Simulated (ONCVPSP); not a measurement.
**Pseudopotential generation for Cr**

System: chromium (Cr, Z = 24), core [Ar], reference valence 3d5 4s1, valence charge 6.
Method: ONCV potential, PW91, scalar-relativistic, made with ONCVPSP 4.0.1.

**What the run reported**

```tsv
quantity	value
outcome	ended with an error
hardware	1 CPU thread, shared host
wall time	0.77 s
```

**What went wrong**

The generator stopped with the message “ERROR pspot: first pseudo wave function has node, program will stop”. In words: the optimised pseudo-wave of the first projector has a node, so the radial equation cannot be inverted for a potential. It was at work on the p channel when it stopped.

**The input**
```
# ATOM AND REFERENCE CONFIGURATION
# atsym  z   nc   nv     iexc    psfile
  Cr 24.00    5    2  -109134      upf
#
#   n    l    f
    1    0    2.00
    2    0    2.00
    2    1    6.00
    3    0    2.00
    3    1    6.00
    3    2    5.00
    4    0    1.00
#
# PSEUDOPOTENTIAL AND OPTIMIZATION
# lmax
    3
#
#   l,   rc,      ep,       ncon, nbas, qcut
    0    2.15    0.00    4    7    2.60
    1    1.60    0.06    4    7    4.20
    2    2.00    0.00    4    8    6.40
    3    1.65    0.19    4    8    6.40
#
# LOCAL POTENTIAL
# lloc, lpopt,  rc(5),   dvloc0
    4    5    1.40    2.00
#
# VANDERBILT-KLEINMAN-BYLANDER PROJECTORs
# l, nproj, debl
    0    2    2.10
    1    2    1.80
    2    2    2.50
    3    2    2.70
#
# MODEL CORE CHARGE
# icmod, fcfact, rcfact
    3    4.75    1.00
#
# LOG DERIVATIVE ANALYSIS
# epsh1, epsh2, depsh
   -2.00    5.00    0.02
#
# OUTPUT GRID
# rlmax, drl
    6.00    0.01
#
# TEST CONFIGURATIONS
# ncnf
    4
# nvcnf
#   n    l    f
    2
    3    2    5.00
    4    0    0.00
#
    2
    3    2    4.00
    4    0    0.00
#
    2
    3    2    3.00
    4    0    0.00
#
    2
    3    2    5.50
    4    0    0.50
#
```

Launched with:
```bash
oncvpsp.x < Cr.dat > Cr.out
```

**The program's output (extracts)**
```
ONCVPSP  (Optimized Norm-Conservinng Vanderbilt PSeudopotential)
scalar-relativistic version 4.0.1

#   n    l    f        energy (Ha)
    1    0    2.00    -2.1617617E+02
    2    0    2.00    -2.4522531E+01
    2    1    6.00    -2.0616602E+01
    3    0    2.00    -2.7188011E+00
    3    1    6.00    -1.6711847E+00
    3    2    5.00    -1.0913239E-01
    4    0    1.00    -1.4878377E-01

Reference configufation results
  iterations    40
  all-electron total energy (Ha)   -1.05082835D+03

Begin loop to  construct optimized pseudo wave functions
and semi-local pseudopoentials for all angular momenta

   Wellstate for l =  0  n =  6
     eigenvalue =   1.9512
     asymptotic potential =   2.4512
     half-point radius =  4.4246

Calculating optimized projector #   1

 for l=   0

    Fraction of norm inside rc  0.156150
    Optimizing pswf for qcut=   2.61 a_B^-1,  ecut=   3.40 Ha
    Residual kinetic energy error=  6.17D-04 Ha

    Energy error per electron        Cutoff
         Ha          eV             Ha
         0.01000     0.27211        1.73
         0.00100     0.02721        3.16
         0.00010     0.00272        8.31
         0.00001     0.00027       25.10

Calculating optimized projector #   2

 for l=   0

    Fraction of norm inside rc  0.136884
    Optimizing pswf for qcut=   2.61 a_B^-1,  ecut=   3.40 Ha
    Residual kinetic energy error=  8.94D-02 Ha

    Energy error per electron        Cutoff
         Ha          eV             Ha
         0.01000     0.27211        9.32
         0.00100     0.02721       33.62
         0.00010     0.00272       39.63
         0.00001     0.00027       54.12

   Wellstate for l =  1  n =  4
     eigenvalue =   0.0600
     asymptotic potential =   0.5600
     half-point radius =  5.8963

   Wellstate for l =  1  n =  5
     eigenvalue =   1.8600
     asymptotic potential =   2.3600
     half-point radius =  3.2779

Calculating optimized projector #   1

 for l=   1

    Fraction of norm inside rc  0.038890
    Optimizing pswf for qcut=   4.20 a_B^-1,  ecut=   8.82 Ha
    Residual kinetic energy error=  3.36D-01 Ha
 ERROR pspot:  first pseudo wave function has node,          program will stop
 ERROR pspot: try changing psp parameters for this l
```

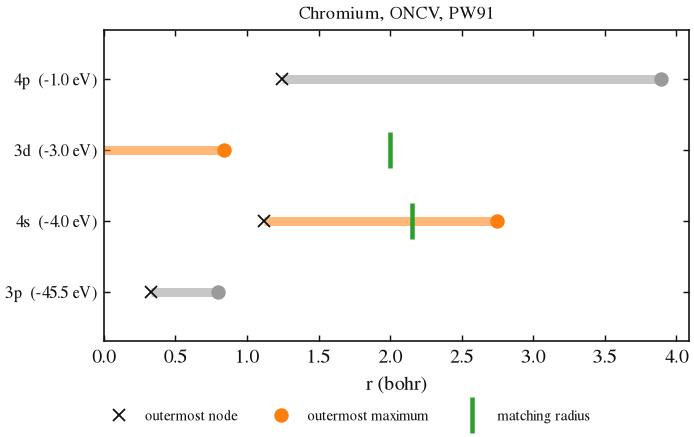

Fig. 1: Outer shells of the all-electron reference atom: each bar runs from the outermost node (or the nucleus) to the outermost maximum of u(r); the tick is the radius chosen for the pseudo-wave. Shells without a tick have no pseudo-wave of their own. Levels, nodes and maxima are from ld1.x, scalar-relativistic.

- Radii against the shells: 4s: 2.15 bohr, between node and maximum; 3d: 2.00 bohr, outside the maximum.
